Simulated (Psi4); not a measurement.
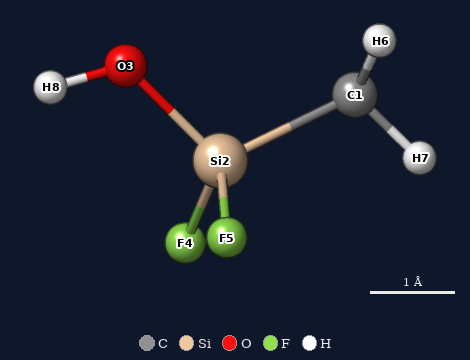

Fig. 1: The input geometry (ball-and-stick view, seen at a tilt; atoms are numbered from 1 in the order of the input).

**Run report: CH3F2OSi, single-point calculation**

- system: CH3F2OSi, multiplicity 2
- method: B3LYP/def2-TZVP, UKS, dispersion D3(BJ) (Psi4 1.11)

**Input file (calc.in)**
```
memory 1600 mb

molecule m {
  0 2
  C     -1.189400     0.338900    -0.162200
  Si     0.580100    -0.130700    -0.192500
  O      1.083400    -0.479900     1.308000
  F      0.827400    -1.374000    -1.151900
  F      1.471900     1.032700    -0.807900
  H     -1.342100     1.213300     0.473300
  H     -1.540100     0.577500    -1.168100
  H      1.992700    -0.743900     1.454700
  symmetry c1
}

set {
  basis     def2-TZVP
  reference uks
}

e, wfn = energy('b3lyp-d3(bj)', return_wfn=True)
```

Hardware: 1 thread of Intel Xeon @ 2.50GHz (Skylake/Cascade Lake), 160 GiB of memory available, shared host.

Command:
```bash
psi4 calc.in calc.out -n 1
```

**Log**
```
Psi4 1.11 release

   => Loading Basis Set <=

    Name: DEF2-TZVP
    Role: ORBITAL
    Keyword: BASIS

   => B3LYP-D3(BJ): Empirical Dispersion <=

        s6 =       1.000000
        s8 =       1.988900
        a1 =       0.398100
        a2 =       4.421100

         ---------------------------------------------------------
                                   SCF
                              UKS Reference
                        1 Threads,   1525 MiB Core
         ---------------------------------------------------------

  ==> Geometry <==

    Molecular point group: c1
    Full point group: C1

    Geometry (in Angstrom), charge = 0, multiplicity = 2:

       Center              X                  Y                   Z               Mass
    ------------   -----------------  -----------------  -----------------  -----------------
         C           -1.829370256952     0.469784926116     0.073673117364    12.000000000000
         SI          -0.059870256952     0.000184926116     0.043373117364    27.976926534650
         O            0.443429743048    -0.349015073884     1.543873117364    15.994914619570
         F            0.187429743048    -1.243115073884    -0.916026882636    18.998403162730
         F            0.831929743048     1.163584926116    -0.572026882636    18.998403162730
         H           -1.982070256952     1.344184926116     0.709173117364     1.007825032230
         H           -2.180070256952     0.708384926116    -0.932226882636     1.007825032230
         H            1.352729743048    -0.613015073884     1.690573117364     1.007825032230

  Running in c1 symmetry.

  Rotational constants: A =      0.13485  B =      0.12947  C =      0.12532 [cm^-1]
  Rotational constants: A =   4042.81501  B =   3881.55394  C =   3757.01217 [MHz]
  Nuclear repulsion =  252.625207455772653

  Charge       = 0
  Multiplicity = 2
  Electrons    = 49
  Nalpha       = 25
  Nbeta        = 24

  ==> Algorithm <==

  SCF Algorithm Type is DF.
  DIIS enabled.
  MOM disabled.
  Fractional occupation disabled.
  Guess Type is SAD.
  Energy threshold   = 1.00e-06
  Density threshold  = 1.00e-06
  Integral threshold = 1.00e-12

  ==> Primary Basis <==

  Basis Set: DEF2-TZVP
    Blend: DEF2-TZVP
    Number of shells: 69
    Number of basis functions: 179
    Number of Cartesian functions: 204
    Spherical Harmonics?: true
    Max angular momentum: 3

  ==> DFT Potential <==

   => LibXC <=

    Version 7.1.2

   => Composite Functional: B3LYP-D3BJ2B <=

    B3LYP-d3bj2b Hyb-GGA Exchange-Correlation Functional

    Deriv               =              1
    GGA                 =           TRUE
    Meta                =          FALSE

    Exchange Hybrid     =           TRUE
    MP2 Hybrid          =          FALSE

   => Exchange Functionals <=

    0.0800   Slater exchange
    0.7200         Becke 88

   => Exact (HF) Exchange <=

    0.2000               HF

   => Correlation Functionals <=

    0.1900   Vosko, Wilk & Nusair (VWN5_RPA)
    0.8100   Lee, Yang & Parr

   => LibXC Density Thresholds  <==

    XC_HYB_GGA_XC_B3LYP:  1.00E-15

   => Molecular Quadrature <=

    Radial Scheme          =       TREUTLER
    Pruning Scheme         =           NONE
    Nuclear Scheme         =       TREUTLER

    Blocking Scheme        =         OCTREE
    BS radius alpha        =              1
    Pruning alpha          =              1
    Radial Points          =             75
    Spherical Points       =            302
    Total Points           =         173507
    Total Blocks           =           1335
    Max Points             =            256
    Max Functions          =            173
    Weights Tolerance      =       1.00E-15

   => Loading Basis Set <=

    Name: (DEF2-TZVP AUX)
    Role: JKFIT
    Keyword: DF_BASIS_SCF

  ==> Integral Setup <==

  DFHelper Memory: AOs need 0.122 GiB; user supplied 0.501 GiB.
  SCF_SUBTYPE=INCORE selected. In-core MEM_DF algorithm will be used.
  Using in-core AOs.

  ==> MemDFJK: Density-Fitted J/K Matrices <==

    J tasked:                   Yes
    K tasked:                   Yes
    wK tasked:                   No
    Memory [MiB]:               513
    Algorithm:                 Core
    Schwarz Cutoff:           1E-12
    Mask sparsity (%):       2.5842
    Fitting Condition:        1E-10

   => Auxiliary Basis Set <=

  Basis Set: (DEF2-TZVP AUX)
    Blend: DEF2-UNIVERSAL-JKFIT
    Number of shells: 156
    Number of basis functions: 488
    Number of Cartesian functions: 583
    Spherical Harmonics?: true
    Max angular momentum: 4

  Cached 100.0% of DFT collocation blocks in 0.616 [GiB].

  Minimum eigenvalue in the overlap matrix is 1.4914188396E-03.
  Reciprocal condition number of the overlap matrix is 2.3721524726E-04.
    Using symmetric orthogonalization.

  ==> Pre-Iterations <==

  SCF Guess: Superposition of Atomic Densities via on-the-fly atomic UHF (no occupation information).

   -------------------------
    Irrep   Nso     Nmo
   -------------------------
     A        179     179
   -------------------------
    Total     179     179
   -------------------------

  ==> Iterations <==

                           Total Energy        Delta E     RMS |[F,P]|

   @DF-UKS iter SAD:  -603.87310032611072   -6.03873e+02   0.00000e+00
   @DF-UKS iter   1:  -604.26540892840535   -3.92309e-01   5.66150e-03 DIIS/ADIIS
   @DF-UKS iter   2:  -603.92197703944839    3.43432e-01   7.74660e-03 DIIS/ADIIS
   @DF-UKS iter   3:  -604.61493420371357   -6.92957e-01   1.06196e-03 DIIS/ADIIS
   @DF-UKS iter   4:  -604.62730344652766   -1.23692e-02   3.43603e-04 DIIS/ADIIS
   @DF-UKS iter   5:  -604.62856513471411   -1.26169e-03   1.03322e-04 DIIS/ADIIS
   @DF-UKS iter   6:  -604.62865380302685   -8.86683e-05   3.66796e-05 DIIS
   @DF-UKS iter   7:  -604.62866999383766   -1.61908e-05   6.06316e-06 DIIS
   @DF-UKS iter   8:  -604.62867076050190   -7.66664e-07   2.07762e-06 DIIS
   @DF-UKS iter   9:  -604.62867086110805   -1.00606e-07   8.42849e-07 DIIS
  Energy and wave function converged.

  ==> Post-Iterations <==

   Electrons on quadrature grid:
      Nalpha   =   24.9999960901 ; deviation = -3.910e-06
      Nbeta    =   23.9999935855 ; deviation = -6.414e-06
      Ntotal   =   48.9999896756 ; deviation = -1.032e-05

   @Spin Contamination Metric:   2.972884751E-03
   @S^2 Expected:                7.500000000E-01
   @S^2 Observed:                7.529728848E-01
   @S   Expected:                5.000000000E-01
   @S   Observed:                5.000000000E-01

    Orbital Energies [Eh]
    ---------------------

    Alpha Occupied:

       1A    -66.186265     2A    -24.686842     3A    -24.679807
       4A    -19.150661     5A    -10.210548     6A     -5.339363
       7A     -3.699365     8A     -3.698592     9A     -3.696173
      10A     -1.212336    11A     -1.191043    12A     -1.031905
      13A     -0.720954    14A     -0.587128    15A     -0.537684
      16A     -0.506035    17A     -0.476477    18A     -0.465465
      19A     -0.447454    20A     -0.437480    21A     -0.427352
      22A     -0.389748    23A     -0.380659    24A     -0.361171
      25A     -0.293175

    Alpha Virtual:

      26A      0.010019    27A      0.047482    28A      0.073940
      29A      0.090117    30A      0.092145    31A      0.133437
      32A      0.147791    33A      0.184585    34A      0.191962
      35A      0.204007    36A      0.222692    37A      0.238730
      38A      0.248247    39A      0.268937    40A      0.319339
      41A      0.364217    42A      0.377129    43A      0.405288
      44A      0.407612    45A      0.447177    46A      0.453349
      47A      0.467307    48A      0.500202    49A      0.518497
      50A      0.540675    51A      0.597421    52A      0.619697
      53A      0.630626    54A      0.647566    55A      0.716434
      56A      0.728411    57A      0.754920    58A      0.768061
      59A      0.788944    60A      0.805164    61A      0.839915
      62A      0.914258    63A      0.934977    64A      0.961264
      65A      0.987979    66A      0.993960    67A      1.021028
      68A      1.051872    69A      1.103117    70A      1.111263
      71A      1.126961    72A      1.177936    73A      1.241264
      74A      1.251739    75A      1.282746    76A      1.341120
      77A      1.362919    78A      1.398456    79A      1.422879
      80A      1.539470    81A      1.561572    82A      1.571703
      83A      1.608042    84A      1.632885    85A      1.653173
      86A      1.691939    87A      1.747867    88A      1.844722
      89A      1.888026    90A      1.901646    91A      1.959866
      92A      2.018909    93A      2.053839    94A      2.071836
      95A      2.113722    96A      2.177351    97A      2.198936
      98A      2.221662    99A      2.273457   100A      2.330212
     101A      2.347638   102A      2.460616   103A      2.480348
     104A      2.504215   105A      2.529672   106A      2.537735
     107A      2.577454   108A      2.618077   109A      2.637566
     110A      2.673710   111A      2.740276   112A      2.753779
     113A      2.883625   114A      2.946910   115A      3.020654
     116A      3.068142   117A      3.094078   118A      3.174468
     119A      3.223611   120A      3.298645   121A      3.312176
     122A      3.321472   123A      3.345352   124A      3.351717
     125A      3.381179   126A      3.427902   127A      3.503783
     128A      3.525541   129A      3.690127   130A      3.747021
     131A      3.824513   132A      4.060742   133A      4.075907
     134A      4.160718   135A      4.246637   136A      5.127581
     137A      5.142966   138A      5.188257   139A      5.211540
     140A      5.404485   141A      5.446034   142A      6.192295
     143A      6.254208   144A      6.345220   145A      6.373841
     146A      6.467523   147A      6.540339   148A      6.548043
     149A      6.784571   150A      6.837422   151A      6.842413
     152A      6.850216   153A      6.852315   154A      6.858831
     155A      6.872904   156A      6.875741   157A      6.900032
     158A      6.912390   159A      6.914187   160A      6.944224
     161A      7.009026   162A      7.055647   163A      7.228035
     164A      7.267003   165A      8.294419   166A      8.299890
     167A      8.318168   168A      8.374480   169A      8.568901
     170A      8.581841   171A      8.612786   172A      8.671518
     173A      8.719548   174A      8.833968   175A     11.947715
     176A     21.894786   177A     43.445690   178A     56.863165
     179A     56.918292

    Beta Occupied:

       1A    -66.186220     2A    -24.685886     3A    -24.679784
       4A    -19.150511     5A    -10.196356     6A     -5.339285
       7A     -3.699192     8A     -3.698560     9A     -3.696060
      10A     -1.211002    11A     -1.190241    12A     -1.031571
      13A     -0.688476    14A     -0.584215    15A     -0.536797
      16A     -0.504603    17A     -0.473198    18A     -0.464754
      19A     -0.444887    20A     -0.432287    21A     -0.422658
      22A     -0.388832    23A     -0.368767    24A     -0.359592

    Beta Virtual:

      25A     -0.133188    26A      0.011320    27A      0.051056
      28A      0.074880    29A      0.096802    30A      0.101898
      31A      0.135643    32A      0.156696    33A      0.186490
      34A      0.197992    35A      0.208587    36A      0.226621
      37A      0.246057    38A      0.268591    39A      0.286691
      40A      0.327205    41A      0.365497    42A      0.383932
      43A      0.406523    44A      0.412465    45A      0.453996
      46A      0.459083    47A      0.471140    48A      0.503514
      49A      0.520526    50A      0.548913    51A      0.600385
      52A      0.621428    53A      0.631908    54A      0.649121
      55A      0.717709    56A      0.730431    57A      0.757748
      58A      0.769724    59A      0.801259    60A      0.823567
      61A      0.851583    62A      0.921356    63A      0.958093
      64A      0.965065    65A      0.993424    66A      0.995032
      67A      1.027300    68A      1.055723    69A      1.104005
      70A      1.115658    71A      1.132326    72A      1.182922
      73A      1.253929    74A      1.255476    75A      1.304796
      76A      1.343343    77A      1.367536    78A      1.424592
      79A      1.429246    80A      1.544668    81A      1.566760
      82A      1.598189    83A      1.610294    84A      1.637209
      85A      1.656607    86A      1.705915    87A      1.751929
      88A      1.846194    89A      1.895229    90A      1.904502
      91A      1.967807    92A      2.029733    93A      2.058714
      94A      2.074321    95A      2.123102    96A      2.180199
      97A      2.201502    98A      2.229380    99A      2.279764
     100A      2.333244   101A      2.350286   102A      2.464396
     103A      2.488026   104A      2.509866   105A      2.531488
     106A      2.541377   107A      2.578936   108A      2.620325
     109A      2.640927   110A      2.693714   111A      2.742475
     112A      2.755978   113A      2.904437   114A      2.966419
     115A      3.059913   116A      3.109327   117A      3.147549
     118A      3.213583   119A      3.242266   120A      3.302673
     121A      3.322013   122A      3.330997   123A      3.351531
     124A      3.359168   125A      3.408134   126A      3.453025
     127A      3.528291   128A      3.558270   129A      3.695002
     130A      3.749838   131A      3.825153   132A      4.062060
     133A      4.076851   134A      4.175912   135A      4.267309
     136A      5.127983   137A      5.143378   138A      5.188667
     139A      5.211874   140A      5.404860   141A      5.446154
     142A      6.192687   143A      6.254676   144A      6.345935
     145A      6.374488   146A      6.468104   147A      6.541110
     148A      6.548658   149A      6.784993   150A      6.838166
     151A      6.843127   152A      6.851460   153A      6.853041
     154A      6.859184   155A      6.873468   156A      6.876264
     157A      6.900586   158A      6.912950   159A      6.914978
     160A      6.944658   161A      7.009663   162A      7.056241
     163A      7.228599   164A      7.267660   165A      8.295672
     166A      8.301144   167A      8.319304   168A      8.375612
     169A      8.570043   170A      8.583440   171A      8.613640
     172A      8.672320   173A      8.720473   174A      8.834895
     175A     11.948334   176A     21.912135   177A     43.445836
     178A     56.863682   179A     56.918731

    Final Occupation by Irrep:
              A
    DOCC [    24 ]
    SOCC [     1 ]
    NA   [    25 ]
    NB   [    24 ]

  @DF-UKS Final Energy:  -604.62867086110805

   => Energetics <=

    Nuclear Repulsion Energy =            252.6252074557726530
    One-Electron Energy =               -1340.1880792616552753
    Two-Electron Energy =                 529.1295762002197307
    DFT Exchange-Correlation Energy =     -46.1863481512422993
    Empirical Dispersion Energy =          -0.0090271042027868
    VV10 Nonlocal Energy =                  0.0000000000000000
    Total Energy =                       -604.6286708611080485

  UHF NO Occupations:
  HONO-2 :   23  A 1.9997026
  HONO-1 :   24  A 1.9991362
  HONO-0 :   25  A 1.0000000
  LUNO+0 :   26  A 0.0008638
  LUNO+1 :   27  A 0.0002974
  LUNO+2 :   28  A 0.0002862
  LUNO+3 :   29  A 0.0000343

Computation Completed

Properties will be evaluated at   0.000000,   0.000000,   0.000000 [a0]

Properties computed using the SCF density matrix

 Multipole Moments:

 ------------------------------------------------------------------------------------
     Multipole            Electronic (a.u.)      Nuclear  (a.u.)        Total (a.u.)
 ------------------------------------------------------------------------------------

 L = 1.  Multiply by 2.5417464519 to convert [e a0] to [Debye]
 Dipole X            :          3.5930823           -3.5945285           -0.0014462
 Dipole Y            :         -1.2281253            1.4228908            0.1947655
 Dipole Z            :         -2.5042330            2.7878804            0.2836474
 Magnitude           :                                                    0.3440807

 ------------------------------------------------------------------------------------

	total time  =         22 seconds =       0.37 minutes

    Psi4 run time: 0:00:21.83
```

**Results in brief**

```json
{"quantity": "outcome", "value": "converged"}
{"quantity": "total energy", "value": "−604.628671 hartree"}
{"quantity": "dispersion energy", "value": "−0.009027 hartree"}
{"quantity": "basis functions", "value": "179"}
{"quantity": "⟨S²⟩", "value": "0.753"}
{"quantity": "dipole moment", "value": "0.87 D"}
{"quantity": "wall time", "value": "24 s"}
{"quantity": "peak memory", "value": "0.98 GiB"}
```
